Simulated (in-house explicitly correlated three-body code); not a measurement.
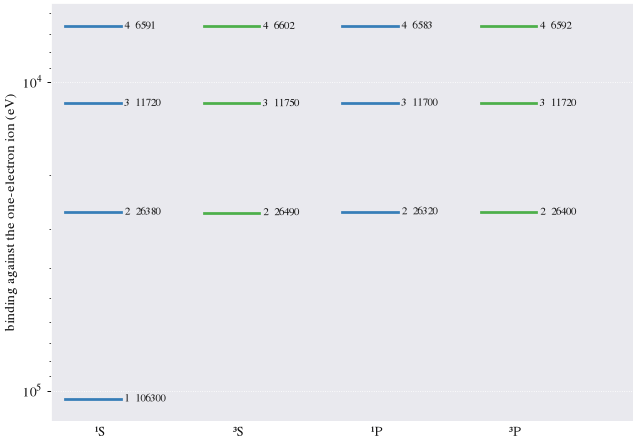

Two electrons around a point charge of unknown size. Computed variationally in 260 exponentially correlated functions with an in-house code, non-relativistic, converged to about 10⁻⁸ of the energy. The plot shows the bound S and P states that converged, by term and principal number n, on a logarithmic scale of binding.

Q: What is the nuclear charge?

A: Z = 89 (actinium). The outer electron of the excited states sees a charge of Z − 1, so they are bound by about 13.6 (Z − 1)²/n² eV. The ground state is bound by 106.3 keV. The n = 2 states drawn run, from the deepest, 2 ³S (26.49 keV), 2 ³P (26.40 keV), 2 ¹S (26.38 keV), 2 ¹P (26.32 keV). Exchange puts 2 ³S below 2 ¹S by 104.5 eV and 2 ³P below 2 ¹P by 80.4 eV. Quantum defects n − (Z − 1)/√(2 E(binding)): 2 ³S 0.006, 2 ³P 0.002, 2 ¹S 0.002, 2 ¹P −0.001.

The run behind this took 30 s of wall time on one thread of Intel Xeon Platinum 8488C (Sapphire Rapids). The host was shared with other jobs.
